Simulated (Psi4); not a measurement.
# SiH2F (SMILES F[SiH2]): UCCSD(T)/def2-TZVPP

What is the energy change on altering one bond length of SiH2F at UCCSD(T)/def2-TZVPP? 

Program for the calculation: Psi4 1.11.

1 further run of the same task is left out (set aside as unsound or not needed).

## (1) The molecule

The species is SiH2F (4 atoms), meant as a doublet with charge 0. SMILES: `F[SiH2]`. Geometry: relaxed at GFN2-xTB.

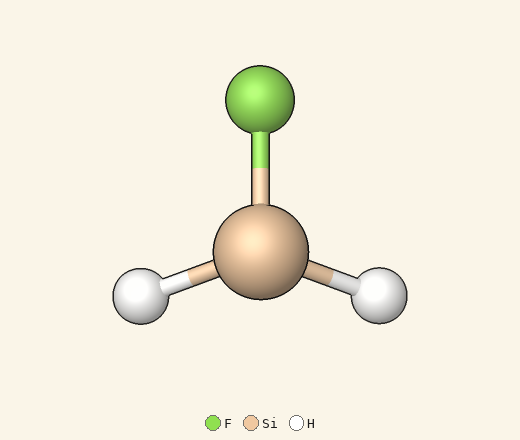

Viewed from a chosen angle; fluorine green, silicon light orange, hydrogen white.

## (2) A single-point energy at UCCSD(T)/def2-TZVPP

input.inp

```
memory 1600 mb

molecule m {
  0 2
  F      1.205590     0.647540    -0.425510
  Si    -0.122150    -0.264920    -0.246870
  H     -1.219930     0.678520    -0.261640
  H      0.136490    -1.061140     0.934020
  symmetry c1
  no_reorient
  no_com
}

set globals {
  basis           def2-TZVPP
  reference       uhf
  puream          true
  e_convergence   1e-09
  d_convergence   1e-08
  scf_type        pk
  num_frozen_docc 6
  maxiter         200
}

energy("ccsd(t)")
```

Launch:

```bash
$ psi4 -i input.inp -o input.out -n 1
```

input.out:

```text
Psi4 1.11 release

   => Loading Basis Set <=

    Name: DEF2-TZVPP
    Role: ORBITAL
    Keyword: BASIS

         ---------------------------------------------------------
                                   SCF
                              UHF Reference
                        1 Threads,   1525 MiB Core
         ---------------------------------------------------------

  ==> Geometry <==

    Molecular point group: c1
    Full point group: C1

    Geometry (in Angstrom), charge = 0, multiplicity = 2:

       Center              X                  Y                   Z               Mass
    ------------   -----------------  -----------------  -----------------  -----------------
         F            1.205590000000     0.647540000000    -0.425510000000    18.998403162730
         SI          -0.122150000000    -0.264920000000    -0.246870000000    27.976926534650
         H           -1.219930000000     0.678520000000    -0.261640000000     1.007825032230
         H            0.136490000000    -1.061140000000     0.934020000000     1.007825032230

  Running in c1 symmetry.

  Rotational constants: A =      2.53236  B =      0.38588  C =      0.38314 [cm^-1]
  Rotational constants: A =  75918.36834  B =  11568.29731  C =  11486.33968 [MHz]
  Nuclear repulsion =   55.499457272815420

  Charge       = 0
  Multiplicity = 2
  Electrons    = 25
  Nalpha       = 13
  Nbeta        = 12

  ==> Algorithm <==

  SCF Algorithm Type is PK.
  DIIS enabled.
  MOM disabled.
  Fractional occupation disabled.
  Guess Type is SAD.
  Energy threshold   = 1.00e-09
  Density threshold  = 1.00e-08
  Integral threshold = 1.00e-12

  ==> Primary Basis <==

  Basis Set: DEF2-TZVPP
    Blend: DEF2-TZVPP
    Number of shells: 37
    Number of basis functions: 101
    Number of Cartesian functions: 114
    Spherical Harmonics?: true
    Max angular momentum: 3

  ==> Integral Setup <==

  Using in-core PK algorithm.
   Calculation information:
      Number of atoms:                   4
      Number of AO shells:              37
      Number of primitives:             63
      Number of atomic orbitals:       114
      Number of basis functions:       101

      Integral cutoff                 1.00e-12
      Number of threads:                 1

  Performing in-core PK
  Using 26537952 doubles for integral storage.
  We computed 239850 shell quartets total.
  Whereas there are 247456 unique shell quartets.

  ==> DiskJK: Disk-Based J/K Matrices <==

    J tasked:                  Yes
    K tasked:                  Yes
    wK tasked:                  No
    Memory [MiB]:             1144
    Schwarz Cutoff:          1E-12

  Minimum eigenvalue in the overlap matrix is 4.1402076347E-03.
  Reciprocal condition number of the overlap matrix is 8.8671665194E-04.
    Using symmetric orthogonalization.

  ==> Pre-Iterations <==

  SCF Guess: Superposition of Atomic Densities via on-the-fly atomic UHF (no occupation information).

   -------------------------
    Irrep   Nso     Nmo
   -------------------------
     A        101     101
   -------------------------
    Total     101     101
   -------------------------

  ==> Iterations <==

                        Total Energy        Delta E     RMS |[F,P]|

   @UHF iter SAD:  -388.89450621834521   -3.88895e+02   0.00000e+00
   @UHF iter   1:  -389.55301405396358   -6.58508e-01   3.35139e-03 ADIIS/DIIS
   @UHF iter   2:  -389.58811134021158   -3.50973e-02   2.17574e-03 ADIIS/DIIS
   @UHF iter   3:  -389.60206838987045   -1.39570e-02   3.24345e-04 ADIIS/DIIS
   @UHF iter   4:  -389.60348794738064   -1.41956e-03   1.07825e-04 ADIIS/DIIS
   @UHF iter   5:  -389.60374648394469   -2.58537e-04   3.55288e-05 DIIS
   @UHF iter   6:  -389.60377847274106   -3.19888e-05   1.12112e-05 DIIS
   @UHF iter   7:  -389.60378134928914   -2.87655e-06   4.50019e-06 DIIS
   @UHF iter   8:  -389.60378181674054   -4.67451e-07   1.40268e-06 DIIS
   @UHF iter   9:  -389.60378185756321   -4.08227e-08   4.45907e-07 DIIS
   @UHF iter  10:  -389.60378186155640   -3.99319e-09   1.45475e-07 DIIS
   @UHF iter  11:  -389.60378186200069   -4.44288e-10   4.75284e-08 DIIS
   @UHF iter  12:  -389.60378186205173   -5.10454e-11   1.50209e-08 DIIS
   @UHF iter  13:  -389.60378186205719   -5.45697e-12   4.49781e-09 DIIS
  Energy and wave function converged.

  ==> Post-Iterations <==

   @Spin Contamination Metric:   3.647274030E-03
   @S^2 Expected:                7.500000000E-01
   @S^2 Observed:                7.536472740E-01
   @S   Expected:                5.000000000E-01
   @S   Observed:                5.000000000E-01

    Orbital Energies [Eh]
    ---------------------

    Alpha Occupied:

       1A    -68.822177     2A    -26.278998     3A     -6.169273
       4A     -4.281853     5A     -4.272887     6A     -4.271899
       7A     -1.578050     8A     -0.774534     9A     -0.667067
      10A     -0.663396    11A     -0.630218    12A     -0.514267
      13A     -0.350557

    Alpha Virtual:

      14A      0.097088    15A      0.158751    16A      0.163796
      17A      0.243027    18A      0.260917    19A      0.285544
      20A      0.335605    21A      0.365486    22A      0.387647
[... 25 lines of this table left out ...]
      98A      9.237228    99A      9.499940   100A     12.336667
     101A     58.685422

    Beta Occupied:

       1A    -68.815889     2A    -26.276032     3A     -6.160310
       4A     -4.269091     5A     -4.268186     6A     -4.259224
       7A     -1.570291     8A     -0.750586     9A     -0.660362
      10A     -0.643323    11A     -0.604327    12A     -0.500141

    Beta Virtual:

[... 6 lines left out ...]
    Final Occupation by Irrep:
[... 6 lines left out ...]
  @UHF Final Energy:  -389.60378186205719
[... 3 lines left out ...]
    Nuclear Repulsion Energy =             55.4994572728154196
    One-Electron Energy =                -652.1535400663565269
    Two-Electron Energy =                 207.0503009314838891
    Total Energy =                       -389.6037818620571898
[... 23 lines left out ...]
 Dipole X            :        -15.7876820           15.2250888           -0.5625933
 Dipole Y            :         -3.6362522            3.2812449           -0.3550073
 Dipole Z            :         12.6192194          -12.4974959            0.1217236
[... 20 lines left out ...]
 OEINTS: Overlap, kinetic, potential, dipole, and quadrupole integrals
[... 85 lines left out ...]
	Frozen core energy     =   -400.82653360607219
[... 7 lines left out ...]
	Size of irrep 0 of <Ab|Cd> integrals:     61.340 (MW) /    490.722 (MB)
	Total:                                    61.340 (MW) /    490.722 (MB)

	Size of irrep 0 of <IA|BC> integrals:      4.770 (MW) /     38.162 (MB)
	Total:                                     4.770 (MW) /     38.162 (MB)

	Size of irrep 0 of <ia|bc> integrals:      4.230 (MW) /     33.839 (MB)
	Total:                                     4.230 (MW) /     33.839 (MB)

	Size of irrep 0 of <Ia|Bc> integrals:      4.879 (MW) /     39.035 (MB)
	Total:                                     4.879 (MW) /     39.035 (MB)

	Size of irrep 0 of <iA|bC> integrals:      4.135 (MW) /     33.082 (MB)
	Total:                                     4.135 (MW) /     33.082 (MB)

	Size of irrep 0 of tIjAb amplitudes:       0.329 (MW) /      2.632 (MB)
	Total:                                     0.329 (MW) /      2.632 (MB)

	Nuclear Rep. energy          =     55.49945727281542
	SCF energy                   =   -389.60378186205719
	One-electron energy          =    -78.64629238861352
	Two-electron (AA) energy     =      7.91737252637426
	Two-electron (BB) energy     =      6.30214523245264
	Two-electron (AB) energy     =     20.15006910098503
	Two-electron energy          =     34.36958685981193
	Reference energy             =   -389.60378186205833

	total time  =         19 seconds =       0.32 minutes
            **************************
            *                        *
            *        CCENERGY        *
            *                        *
            **************************

    Nuclear Rep. energy (wfn)     =   55.499457272815420
    SCF energy          (wfn)     = -389.603781862057190
    Reference energy    (file100) = -389.603781862058327

    Input parameters:
    -----------------
    Wave function   =     CCSD_T
    Reference wfn   =     UHF
    Brueckner       =     No
    Memory (Mbytes) =     1600.0
    Maxiter         =    200
    R_Convergence   =     1.0e-07
    E_Convergence   =     1.0e-09
    Restart         =     Yes
    DIIS            =     Yes
    AO Basis        =     NONE
    ABCD            =     NEW
    Cache Level     =     2
    Cache Type      =     LRU
    Print Level     =     1
    Num. of threads =     1
    # Amps to Print =     10
    Print MP2 Amps? =     No
    Analyze T2 Amps =     No
    Print Pair Ener =     No
    Local CC        =     No
    SCS-MP2         =     False
    SCSN-MP2        =     False
    SCS-CCSD        =     False

MP2 correlation energy -0.3563947752039782
                Solving CC Amplitude Equations
                ------------------------------
  Iter             Energy              RMS        T1Diag      D1Diag    New D1Diag    D2Diag
  ----     ---------------------    ---------   ----------  ----------  ----------   --------
     0        -0.356394775203978    0.000e+00    0.000000    0.000000    0.000000    0.000000
     1        -0.362555420512624    7.237e-02    0.014533    0.000000    0.000000    0.000000
     2        -0.371656943793520    2.357e-02    0.014852    0.000000    0.000000    0.000000
[... 15 lines of this table left out ...]
    18        -0.374082159023519    1.615e-08    0.020145    0.000000    0.000000    0.000000

    Iterations converged.

    Largest TIA Amplitudes:
              3   1        -0.0142445932
              6   2        -0.0139742138
              6   9         0.0123471517
              2   8        -0.0115582463
              6   3        -0.0115263060
              3  10        -0.0113480251
              4   6        -0.0098473579
              4   0         0.0097752465
              6   6         0.0090663887
              3   7        -0.0089960885

    Largest Tia Amplitudes:
              3   0         0.0295373269
              4   0        -0.0207546024
              1   2         0.0126993948
              2   3        -0.0122486424
              2   8        -0.0109223517
              3   9        -0.0104850330
              1   0         0.0101213293
              2  10        -0.0092877374
              1   7        -0.0091965341
              3   6        -0.0087772469

    Largest TIJAB Amplitudes:
      6   5   2   1        -0.0170466954
      6   5   3   1        -0.0140060181
      3   2  40  39         0.0132108627
      6   4   8   0        -0.0124495599
      6   5   7   2        -0.0119888507
      6   5   5   1        -0.0116475704
      6   5   9   7        -0.0114325241
      6   4   8   6         0.0107902857
      6   5   7   3        -0.0101380302
      3   2  16  15        -0.0101001344

    Largest Tijab Amplitudes:
      3   2  41  40        -0.0132267321
      3   2  17  16         0.0102762183
      3   1  16  15        -0.0082999433
      2   1  17  15        -0.0071744022
      3   2  17   0        -0.0068351941
      4   3   7   0         0.0067105862
      4   3  16  15         0.0066684367
      4   3   1   0        -0.0065748657
      5   4   8   7        -0.0065140106
      5   4   8   1         0.0063950112

    Largest TIjAb Amplitudes:
      5   5   2   2        -0.0248170109
      3   2  16  17        -0.0209245749
      5   5   7   8        -0.0206584057
      5   5   4   5        -0.0198595486
      2   3  15  16        -0.0197196553
      4   4   0   1        -0.0185348242
      5   5  13  14        -0.0172334284
      5   5  11   2        -0.0166129610
      6   4   9   0        -0.0163092743
      5   5   3   4        -0.0160583766

    SCF energy       (wfn)                    = -389.603781862057190
    Reference energy (file100)                = -389.603781862058327

    Opposite-spin MP2 correlation energy      =   -0.273574311454536
    Same-spin MP2 correlation energy          =   -0.082820463749442
    Singles MP2 correlation energy            =   -0.000000000000000
    MP2 correlation energy                    =   -0.356394775203978
      * MP2 total energy                      = -389.960176637262293

    Opposite-spin CCSD correlation energy     =   -0.297801689769575
    Same-spin CCSD correlation energy         =   -0.076280469253944
    Singles CCSD correlation energy           =    0.000000000000000
    CCSD correlation energy                   =   -0.374082159023519
      * CCSD total energy                     = -389.977864021081871

            **************************
            *                        *
            *        CCTRIPLES       *
            *                        *
            **************************

    Wave function   =    CCSD_T
    Reference wfn   =      UHF

    Nuclear Rep. energy (wfn)                =   55.499457272815420
    SCF energy          (wfn)                = -389.603781862057190
    Reference energy    (file100)            = -389.603781862058327
    CCSD energy         (file100)            =   -0.374082159023519
    Total CCSD energy   (file100)            = -389.977864021081871

    Number of ijk index combinations:
    Spin Case AAA:                                  35
    Spin Case BBB:                                  20
    Spin Case AAB:                                 126
    Spin Case ABB:                                 105
    AAA (T) energy                             =   -0.000284535655484
    BBB (T) energy                             =   -0.000228861359902
    AAB (T) energy                             =   -0.005300144818974
    ABB (T) energy                             =   -0.004450941556514
    (T) energy                                   =   -0.010264483390874
      * CCSD(T) total energy                     = -389.988128504472741

    Psi4 run time: 0:01:41.52
```

Wall time 1.7 min (1 thread of Intel Xeon Platinum 8259CL at 2.50GHz (Skylake/Cascade Lake), shared host); peak memory 1.2 GiB.

(Continued in part 2 of 2.)
